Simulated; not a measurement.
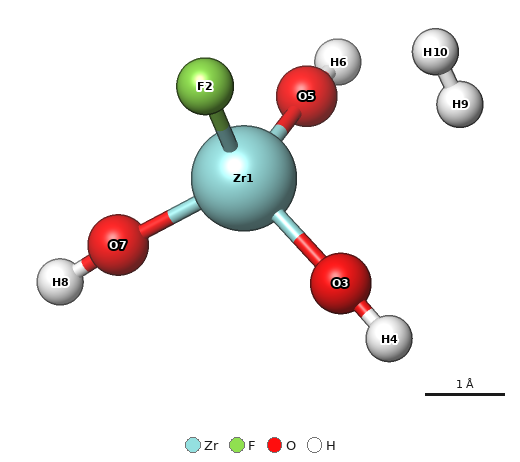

**Figure 1.** The input geometry (ball-and-stick view, seen at a tilt; atoms are numbered from 1 in the order of the input). Sticks mark near contacts.

## Run report: ZrH$_{5}$O$_{3}$F, molecular dynamics (part 1 of 3)

ZrH$_{5}$O$_{3}$F, computed with RKS PBE0-D4/def2-SVP.

It belongs to a series of runs on one base structure; here: dynamics from the highest image of the converged band. Figures and captions count atoms from 1; the log counts them from 0 in places.

The program's output
```
Engine: dft, aarch64-unknown-linux-gnu
Functional definition: PBE0
  parameter a = 0.25
  parameter kappa = 0.804
  parameter beta = 0.06672455060314922
  exchange = (1 - a)*pbe_x(kappa = kappa, mu = beta*pi^2/3) + a*exact_x
  correlation = pbe_c(beta = beta)
1183 factors; integrals over basis functions are off by at most 2.9e-4 eV
mean field evaluation 1: about -10195.4263 eV, gradient 9.3e1 eV
mean field evaluation 2: about -10148.0673 eV, gradient 1.8e2 eV
mean field evaluation 4: about -10210.1512 eV, gradient 4.7e0 eV
mean field evaluation 8: about -10210.2381 eV, gradient 3.8e-1 eV
mean field evaluation 16: about -10210.2383 eV, gradient 1.6e-5 eV
mean field -10210.23831758 eV, -375.2193374231 hartree, gradient 1.6e-5 eV, S^2 0.000000; 0 other end points of the search recorded, 0 dependent functions left out
the calculation of the forces begins
reference -10210.23838474 eV, -375.2193398910 hartree; 25, 25 occupied and 87, 87 virtual orbitals, 1183 factors
md step     0: t =     0.00 fs  T =   100.0 K  F+E_penalty+E_count = -10210.38844757 eV  E_kin = 0.103408 eV  conserved = -10210.28503957 eV  (27 SCF iters)
these checks for a lower state are left out or cut short: starts, cluster_reference, orbital_swaps, neighbouring_geometries, increment
1183 factors; integrals over basis functions are off by at most 2.9e-4 eV
mean field -10210.23506729 eV, -375.2192179770 hartree, gradient 1.2e-5 eV, S^2 0.000000; 0 other end points of the search recorded, 0 dependent functions left out
the calculation of the forces begins
reference -10210.23513447 eV, -375.2192204459 hartree; 25, 25 occupied and 87, 87 virtual orbitals, 1183 factors
md step     1: t =     0.50 fs  T =    97.1 K  F+E_penalty+E_count = -10210.38534204 eV  E_kin = 0.100416 eV  conserved = -10210.28492631 eV  (32 SCF iters, 3 dispersion substeps)
[... from here on the SCF iterations and repeated set-up lines of each step are left out, up to the last step ...]
md step     2: t =     1.00 fs  T =    90.0 K  F+E_penalty+E_count = -10210.37768219 eV  E_kin = 0.093041 eV  conserved = -10210.28464161 eV  (31 SCF iters, 3 dispersion substeps)
md step     3: t =     1.50 fs  T =    82.7 K  F+E_penalty+E_count = -10210.36984859 eV  E_kin = 0.085495 eV  conserved = -10210.28435335 eV  (32 SCF iters, 3 dispersion substeps)
md step     4: t =     2.00 fs  T =    79.3 K  F+E_penalty+E_count = -10210.36625605 eV  E_kin = 0.082018 eV  conserved = -10210.28423775 eV  (23 SCF iters, 3 dispersion substeps)
md step     5: t =     2.50 fs  T =    81.5 K  F+E_penalty+E_count = -10210.36867147 eV  E_kin = 0.084305 eV  conserved = -10210.28436630 eV  (23 SCF iters, 3 dispersion substeps)
md step     6: t =     3.00 fs  T =    87.5 K  F+E_penalty+E_count = -10210.37513095 eV  E_kin = 0.090473 eV  conserved = -10210.28465806 eV  (31 SCF iters, 3 dispersion substeps)
md step     7: t =     3.50 fs  T =    93.1 K  F+E_penalty+E_count = -10210.38116529 eV  E_kin = 0.096231 eV  conserved = -10210.28493453 eV  (31 SCF iters, 3 dispersion substeps)
md step     8: t =     4.00 fs  T =    94.3 K  F+E_penalty+E_count = -10210.38252179 eV  E_kin = 0.097489 eV  conserved = -10210.28503244 eV  (31 SCF iters, 3 dispersion substeps)
md step     9: t =     4.50 fs  T =    89.7 K  F+E_penalty+E_count = -10210.37767097 eV  E_kin = 0.092772 eV  conserved = -10210.28489870 eV  (32 SCF iters, 3 dispersion substeps)
md step    10: t =     5.00 fs  T =    81.3 K  F+E_penalty+E_count = -10210.36864117 eV  E_kin = 0.084026 eV  conserved = -10210.28461560 eV  (32 SCF iters, 3 dispersion substeps)
md step    11: t =     5.50 fs  T =    72.9 K  F+E_penalty+E_count = -10210.35977232 eV  E_kin = 0.075423 eV  conserved = -10210.28434908 eV  (23 SCF iters, 3 dispersion substeps)
md step    12: t =     6.00 fs  T =    68.6 K  F+E_penalty+E_count = -10210.35516603 eV  E_kin = 0.070915 eV  conserved = -10210.28425073 eV  (24 SCF iters, 3 dispersion substeps)
md step    13: t =     6.50 fs  T =    69.6 K  F+E_penalty+E_count = -10210.35635408 eV  E_kin = 0.071987 eV  conserved = -10210.28436746 eV  (23 SCF iters, 3 dispersion substeps)
md step    14: t =     7.00 fs  T =    74.4 K  F+E_penalty+E_count = -10210.36155880 eV  E_kin = 0.076936 eV  conserved = -10210.28462233 eV  (23 SCF iters, 3 dispersion substeps)
md step    15: t =     7.50 fs  T =    79.3 K  F+E_penalty+E_count = -10210.36685627 eV  E_kin = 0.081985 eV  conserved = -10210.28487128 eV  (31 SCF iters, 3 dispersion substeps)
md step    16: t =     8.00 fs  T =    80.7 K  F+E_penalty+E_count = -10210.36840548 eV  E_kin = 0.083423 eV  conserved = -10210.28498241 eV  (31 SCF iters, 3 dispersion substeps)
md step    17: t =     8.50 fs  T =    77.0 K  F+E_penalty+E_count = -10210.36450167 eV  E_kin = 0.079605 eV  conserved = -10210.28489687 eV  (31 SCF iters, 3 dispersion substeps)
md step    18: t =     9.00 fs  T =    69.5 K  F+E_penalty+E_count = -10210.35649116 eV  E_kin = 0.071836 eV  conserved = -10210.28465522 eV  (30 SCF iters, 3 dispersion substeps)
md step    19: t =     9.50 fs  T =    61.6 K  F+E_penalty+E_count = -10210.34811405 eV  E_kin = 0.063726 eV  conserved = -10210.28438823 eV  (32 SCF iters, 3 dispersion substeps)
md step    20: t =    10.00 fs  T =    57.3 K  F+E_penalty+E_count = -10210.34346565 eV  E_kin = 0.059210 eV  conserved = -10210.28425558 eV  (22 SCF iters, 3 dispersion substeps)
md step    21: t =    10.50 fs  T =    58.2 K  F+E_penalty+E_count = -10210.34455982 eV  E_kin = 0.060213 eV  conserved = -10210.28434662 eV  (23 SCF iters, 3 dispersion substeps)
md step    22: t =    11.00 fs  T =    63.2 K  F+E_penalty+E_count = -10210.34999436 eV  E_kin = 0.065385 eV  conserved = -10210.28460949 eV  (24 SCF iters, 3 dispersion substeps)
md step    23: t =    11.50 fs  T =    68.5 K  F+E_penalty+E_count = -10210.35575226 eV  E_kin = 0.070875 eV  conserved = -10210.28487717 eV  (31 SCF iters, 3 dispersion substeps)
md step    24: t =    12.00 fs  T =    70.4 K  F+E_penalty+E_count = -10210.35773550 eV  E_kin = 0.072755 eV  conserved = -10210.28498048 eV  (32 SCF iters, 3 dispersion substeps)
md step    25: t =    12.50 fs  T =    67.2 K  F+E_penalty+E_count = -10210.35433090 eV  E_kin = 0.069466 eV  conserved = -10210.28486448 eV  (31 SCF iters, 3 dispersion substeps)
md step    26: t =    13.00 fs  T =    60.6 K  F+E_penalty+E_count = -10210.34727043 eV  E_kin = 0.062654 eV  conserved = -10210.28461675 eV  (32 SCF iters, 3 dispersion substeps)
md step    27: t =    13.50 fs  T =    54.1 K  F+E_penalty+E_count = -10210.34032589 eV  E_kin = 0.055930 eV  conserved = -10210.28439620 eV  (24 SCF iters, 3 dispersion substeps)
md step    28: t =    14.00 fs  T =    50.8 K  F+E_penalty+E_count = -10210.33690360 eV  E_kin = 0.052583 eV  conserved = -10210.28432091 eV  (24 SCF iters, 3 dispersion substeps)
md step    29: t =    14.50 fs  T =    52.0 K  F+E_penalty+E_count = -10210.33821201 eV  E_kin = 0.053805 eV  conserved = -10210.28440687 eV  (24 SCF iters, 3 dispersion substeps)
md step    30: t =    15.00 fs  T =    56.4 K  F+E_penalty+E_count = -10210.34295838 eV  E_kin = 0.058370 eV  conserved = -10210.28458825 eV  (24 SCF iters, 3 dispersion substeps)
md step    31: t =    15.50 fs  T =    61.5 K  F+E_penalty+E_count = -10210.34833404 eV  E_kin = 0.063562 eV  conserved = -10210.28477155 eV  (23 SCF iters, 3 dispersion substeps)
md step    32: t =    16.00 fs  T =    64.4 K  F+E_penalty+E_count = -10210.35147676 eV  E_kin = 0.066600 eV  conserved = -10210.28487645 eV  (31 SCF iters, 3 dispersion substeps)
md step    33: t =    16.50 fs  T =    63.7 K  F+E_penalty+E_count = -10210.35076300 eV  E_kin = 0.065909 eV  conserved = -10210.28485382 eV  (31 SCF iters, 3 dispersion substeps)
md step    34: t =    17.00 fs  T =    59.8 K  F+E_penalty+E_count = -10210.34657520 eV  E_kin = 0.061869 eV  conserved = -10210.28470642 eV  (32 SCF iters, 3 dispersion substeps)
md step    35: t =    17.50 fs  T =    54.8 K  F+E_penalty+E_count = -10210.34122057 eV  E_kin = 0.056715 eV  conserved = -10210.28450540 eV  (31 SCF iters, 3 dispersion substeps)
md step    36: t =    18.00 fs  T =    51.7 K  F+E_penalty+E_count = -10210.33779519 eV  E_kin = 0.053425 eV  conserved = -10210.28437000 eV  (24 SCF iters, 3 dispersion substeps)
md step    37: t =    18.50 fs  T =    52.2 K  F+E_penalty+E_count = -10210.33835767 eV  E_kin = 0.053963 eV  conserved = -10210.28439455 eV  (24 SCF iters, 3 dispersion substeps)
md step    38: t =    19.00 fs  T =    56.0 K  F+E_penalty+E_count = -10210.34252519 eV  E_kin = 0.057955 eV  conserved = -10210.28456974 eV  (23 SCF iters, 3 dispersion substeps)
md step    39: t =    19.50 fs  T =    60.8 K  F+E_penalty+E_count = -10210.34763799 eV  E_kin = 0.062860 eV  conserved = -10210.28477751 eV  (23 SCF iters, 3 dispersion substeps)
md step    40: t =    20.00 fs  T =    63.5 K  F+E_penalty+E_count = -10210.35053194 eV  E_kin = 0.065651 eV  conserved = -10210.28488064 eV  (31 SCF iters, 3 dispersion substeps)
md step    41: t =    20.50 fs  T =    62.6 K  F+E_penalty+E_count = -10210.34959179 eV  E_kin = 0.064762 eV  conserved = -10210.28482967 eV  (29 SCF iters, 3 dispersion substeps)
md step    42: t =    21.00 fs  T =    58.8 K  F+E_penalty+E_count = -10210.34553055 eV  E_kin = 0.060847 eV  conserved = -10210.28468370 eV  (31 SCF iters, 3 dispersion substeps)
md step    43: t =    21.50 fs  T =    54.2 K  F+E_penalty+E_count = -10210.34054573 eV  E_kin = 0.056003 eV  conserved = -10210.28454228 eV  (23 SCF iters, 3 dispersion substeps)
md step    44: t =    22.00 fs  T =    50.6 K  F+E_penalty+E_count = -10210.33682734 eV  E_kin = 0.052359 eV  conserved = -10210.28446847 eV  (24 SCF iters, 3 dispersion substeps)
md step    45: t =    22.50 fs  T =    49.4 K  F+E_penalty+E_count = -10210.33555749 eV  E_kin = 0.051086 eV  conserved = -10210.28447189 eV  (24 SCF iters, 3 dispersion substeps)
md step    46: t =    23.00 fs  T =    50.4 K  F+E_penalty+E_count = -10210.33670204 eV  E_kin = 0.052166 eV  conserved = -10210.28453602 eV  (24 SCF iters, 3 dispersion substeps)
md step    47: t =    23.50 fs  T =    52.8 K  F+E_penalty+E_count = -10210.33923953 eV  E_kin = 0.054601 eV  conserved = -10210.28463873 eV  (24 SCF iters, 3 dispersion substeps)
md step    48: t =    24.00 fs  T =    54.9 K  F+E_penalty+E_count = -10210.34154257 eV  E_kin = 0.056797 eV  conserved = -10210.28474560 eV  (24 SCF iters, 3 dispersion substeps)
md step    49: t =    24.50 fs  T =    55.3 K  F+E_penalty+E_count = -10210.34195376 eV  E_kin = 0.057147 eV  conserved = -10210.28480713 eV  (31 SCF iters, 3 dispersion substeps)
md step    50: t =    25.00 fs  T =    53.0 K  F+E_penalty+E_count = -10210.33956076 eV  E_kin = 0.054780 eV  conserved = -10210.28478041 eV  (31 SCF iters, 3 dispersion substeps)
md step    51: t =    25.50 fs  T =    48.5 K  F+E_penalty+E_count = -10210.33482729 eV  E_kin = 0.050160 eV  conserved = -10210.28466729 eV  (32 SCF iters, 3 dispersion substeps)
md step    52: t =    26.00 fs  T =    43.5 K  F+E_penalty+E_count = -10210.32952647 eV  E_kin = 0.044996 eV  conserved = -10210.28453013 eV  (23 SCF iters, 3 dispersion substeps)
md step    53: t =    26.50 fs  T =    40.0 K  F+E_penalty+E_count = -10210.32577313 eV  E_kin = 0.041316 eV  conserved = -10210.28445664 eV  (23 SCF iters, 3 dispersion substeps)
md step    54: t =    27.00 fs  T =    38.9 K  F+E_penalty+E_count = -10210.32470712 eV  E_kin = 0.040215 eV  conserved = -10210.28449217 eV  (23 SCF iters, 3 dispersion substeps)
md step    55: t =    27.50 fs  T =    39.9 K  F+E_penalty+E_count = -10210.32581568 eV  E_kin = 0.041212 eV  conserved = -10210.28460415 eV  (24 SCF iters, 3 dispersion substeps)
md step    56: t =    28.00 fs  T =    41.3 K  F+E_penalty+E_count = -10210.32739723 eV  E_kin = 0.042679 eV  conserved = -10210.28471858 eV  (23 SCF iters, 3 dispersion substeps)
md step    57: t =    28.50 fs  T =    41.5 K  F+E_penalty+E_count = -10210.32766490 eV  E_kin = 0.042885 eV  conserved = -10210.28477983 eV  (32 SCF iters, 3 dispersion substeps)
md step    58: t =    29.00 fs  T =    39.5 K  F+E_penalty+E_count = -10210.32561328 eV  E_kin = 0.040840 eV  conserved = -10210.28477345 eV  (32 SCF iters, 3 dispersion substeps)
md step    59: t =    29.50 fs  T =    35.4 K  F+E_penalty+E_count = -10210.32129522 eV  E_kin = 0.036588 eV  conserved = -10210.28470716 eV  (23 SCF iters, 3 dispersion substeps)
md step    60: t =    30.00 fs  T =    30.1 K  F+E_penalty+E_count = -10210.31572564 eV  E_kin = 0.031126 eV  conserved = -10210.28459987 eV  (24 SCF iters, 3 dispersion substeps)
md step    61: t =    30.50 fs  T =    25.2 K  F+E_penalty+E_count = -10210.31056495 eV  E_kin = 0.026075 eV  conserved = -10210.28448985 eV  (24 SCF iters, 3 dispersion substeps)
md step    62: t =    31.00 fs  T =    22.3 K  F+E_penalty+E_count = -10210.30750343 eV  E_kin = 0.023073 eV  conserved = -10210.28443011 eV  (24 SCF iters, 3 dispersion substeps)
md step    63: t =    31.50 fs  T =    22.2 K  F+E_penalty+E_count = -10210.30743310 eV  E_kin = 0.022971 eV  conserved = -10210.28446207 eV  (24 SCF iters, 3 dispersion substeps)
md step    64: t =    32.00 fs  T =    24.4 K  F+E_penalty+E_count = -10210.30982859 eV  E_kin = 0.025246 eV  conserved = -10210.28458253 eV  (29 SCF iters, 3 dispersion substeps)
md step    65: t =    32.50 fs  T =    27.2 K  F+E_penalty+E_count = -10210.31282106 eV  E_kin = 0.028086 eV  conserved = -10210.28473478 eV  (23 SCF iters, 3 dispersion substeps)
md step    66: t =    33.00 fs  T =    28.3 K  F+E_penalty+E_count = -10210.31408955 eV  E_kin = 0.029256 eV  conserved = -10210.28483342 eV  (32 SCF iters, 3 dispersion substeps)
md step    67: t =    33.50 fs  T =    26.5 K  F+E_penalty+E_count = -10210.31217239 eV  E_kin = 0.027359 eV  conserved = -10210.28481334 eV  (32 SCF iters, 3 dispersion substeps)
md step    68: t =    34.00 fs  T =    22.0 K  F+E_penalty+E_count = -10210.30744165 eV  E_kin = 0.022766 eV  conserved = -10210.28467558 eV  (23 SCF iters, 3 dispersion substeps)
md step    69: t =    34.50 fs  T =    17.0 K  F+E_penalty+E_count = -10210.30206103 eV  E_kin = 0.017565 eV  conserved = -10210.28449559 eV  (24 SCF iters, 3 dispersion substeps)
md step    70: t =    35.00 fs  T =    14.0 K  F+E_penalty+E_count = -10210.29882194 eV  E_kin = 0.014442 eV  conserved = -10210.28438004 eV  (23 SCF iters, 3 dispersion substeps)
md step    71: t =    35.50 fs  T =    14.6 K  F+E_penalty+E_count = -10210.29950943 eV  E_kin = 0.015108 eV  conserved = -10210.28440138 eV  (24 SCF iters, 3 dispersion substeps)
md step    72: t =    36.00 fs  T =    18.6 K  F+E_penalty+E_count = -10210.30379706 eV  E_kin = 0.019245 eV  conserved = -10210.28455190 eV  (25 SCF iters, 3 dispersion substeps)
md step    73: t =    36.50 fs  T =    23.8 K  F+E_penalty+E_count = -10210.30935415 eV  E_kin = 0.024605 eV  conserved = -10210.28474879 eV  (23 SCF iters, 3 dispersion substeps)
md step    74: t =    37.00 fs  T =    27.3 K  F+E_penalty+E_count = -10210.31311929 eV  E_kin = 0.028240 eV  conserved = -10210.28487927 eV  (24 SCF iters, 3 dispersion substeps)
md step    75: t =    37.50 fs  T =    27.2 K  F+E_penalty+E_count = -10210.31304084 eV  E_kin = 0.028175 eV  conserved = -10210.28486553 eV  (24 SCF iters, 3 dispersion substeps)
md step    76: t =    38.00 fs  T =    23.8 K  F+E_penalty+E_count = -10210.30928393 eV  E_kin = 0.024572 eV  conserved = -10210.28471212 eV  (23 SCF iters, 3 dispersion substeps)
md step    77: t =    38.50 fs  T =    19.0 K  F+E_penalty+E_count = -10210.30417909 eV  E_kin = 0.019677 eV  conserved = -10210.28450166 eV  (25 SCF iters, 3 dispersion substeps)
md step    78: t =    39.00 fs  T =    16.1 K  F+E_penalty+E_count = -10210.30095078 eV  E_kin = 0.016603 eV  conserved = -10210.28434781 eV  (25 SCF iters, 3 dispersion substeps)
md step    79: t =    39.50 fs  T =    17.0 K  F+E_penalty+E_count = -10210.30196010 eV  E_kin = 0.017626 eV  conserved = -10210.28433394 eV  (23 SCF iters, 3 dispersion substeps)
md step    80: t =    40.00 fs  T =    22.2 K  F+E_penalty+E_count = -10210.30740511 eV  E_kin = 0.022932 eV  conserved = -10210.28447352 eV  (25 SCF iters, 3 dispersion substeps)
md step    81: t =    40.50 fs  T =    29.4 K  F+E_penalty+E_count = -10210.31511734 eV  E_kin = 0.030415 eV  conserved = -10210.28470229 eV  (23 SCF iters, 3 dispersion substeps)
md step    82: t =    41.00 fs  T =    35.5 K  F+E_penalty+E_count = -10210.32157773 eV  E_kin = 0.036675 eV  conserved = -10210.28490287 eV  (31 SCF iters, 3 dispersion substeps)
md step    83: t =    41.50 fs  T =    37.5 K  F+E_penalty+E_count = -10210.32374584 eV  E_kin = 0.038788 eV  conserved = -10210.28495808 eV  (32 SCF iters, 3 dispersion substeps)
md step    84: t =    42.00 fs  T =    34.8 K  F+E_penalty+E_count = -10210.32085225 eV  E_kin = 0.036033 eV  conserved = -10210.28481894 eV  (31 SCF iters, 3 dispersion substeps)
md step    85: t =    42.50 fs  T =    29.5 K  F+E_penalty+E_count = -10210.31510712 eV  E_kin = 0.030556 eV  conserved = -10210.28455148 eV  (24 SCF iters, 3 dispersion substeps)
md step    86: t =    43.00 fs  T =    25.5 K  F+E_penalty+E_count = -10210.31064085 eV  E_kin = 0.026323 eV  conserved = -10210.28431811 eV  (24 SCF iters, 3 dispersion substeps)
md step    87: t =    43.50 fs  T =    25.9 K  F+E_penalty+E_count = -10210.31102152 eV  E_kin = 0.026745 eV  conserved = -10210.28427665 eV  (29 SCF iters, 3 dispersion substeps)
md step    88: t =    44.00 fs  T =    31.3 K  F+E_penalty+E_count = -10210.31687084 eV  E_kin = 0.032407 eV  conserved = -10210.28446395 eV  (25 SCF iters, 3 dispersion substeps)
md step    89: t =    44.50 fs  T =    39.2 K  F+E_penalty+E_count = -10210.32531932 eV  E_kin = 0.040559 eV  conserved = -10210.28476049 eV  (23 SCF iters, 3 dispersion substeps)
md step    90: t =    45.00 fs  T =    45.3 K  F+E_penalty+E_count = -10210.33181077 eV  E_kin = 0.046834 eV  conserved = -10210.28497658 eV  (32 SCF iters, 3 dispersion substeps)
md step    91: t =    45.50 fs  T =    46.4 K  F+E_penalty+E_count = -10210.33297844 eV  E_kin = 0.047992 eV  conserved = -10210.28498649 eV  (31 SCF iters, 3 dispersion substeps)
md step    92: t =    46.00 fs  T =    42.4 K  F+E_penalty+E_count = -10210.32859976 eV  E_kin = 0.043802 eV  conserved = -10210.28479771 eV  (31 SCF iters, 3 dispersion substeps)
```

Time and hardware: the PBE0-D4/def2-SVP dynamics run behind this (10 atoms in its input) took 9.8 min of wall time on 2 threads of Arm Neoverse V2, with a peak memory of 0.25 GiB. The command was `dft run input.yaml --threads 2 --pin off --max-ram 3072MiB --backend cpu --events-out ev --progress --plain --runs-dir out`. The host was shared with other jobs. The program was a development build.
